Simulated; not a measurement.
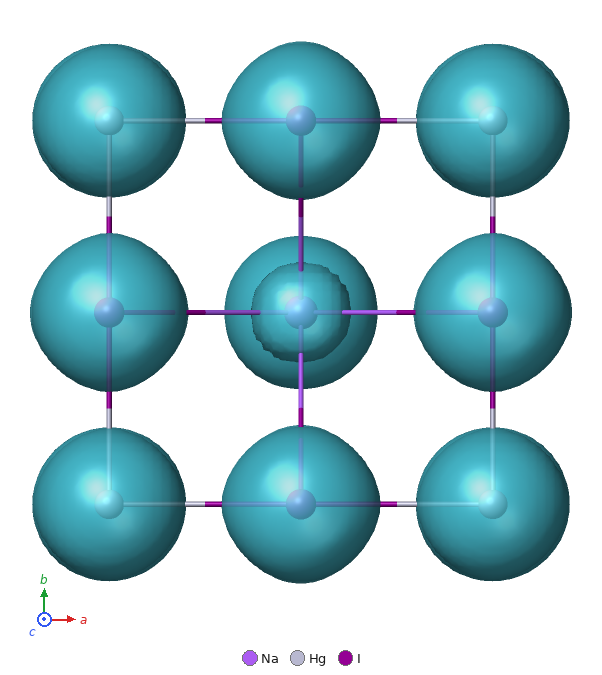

*Na2HgI4. Isosurface of the valence electron density at 0.4 e/Å³ (cyan), seen along the c axis. Sticks mark near contacts.*

Space group I4/mmm; a cell that goes back to a database of computed crystals (as listed there, or changed since), not necessarily the ambient phase; started from the K2MgH4-139 prototype, which need not be the ambient phase.

All numbers below come from DFT, r2SCAN+rVV10, plane waves, PAW.

In a PAW calculation such maps are meaningful between the atoms, not at the nuclei.

> Which contacts does the surface bridge?

At this value the density breaks into separate islands; it holds about 80 % of the electrons treated as valence (semicore included). It bridges none of the near contacts. It is pinched off along the sampled Hg–I (2.89 Å), Na–I (3.02 Å) and Hg–I (2.99 Å) contacts. On the grid the lowest density along these lines, outside the cores, is 0.32 e/Å³ (Hg–I, 2.89 Å), 0.08 e/Å³ (Na–I, 3.02 Å) and 0.26 e/Å³ (Hg–I, 2.99 Å).

Run time: the r2SCAN+rVV10 single point behind this (7 atoms in its input) needed 74 s of wall time on 4 threads of Arm Neoverse V1, with a peak memory of 3 GiB. The host was shared, and the program was a development build.
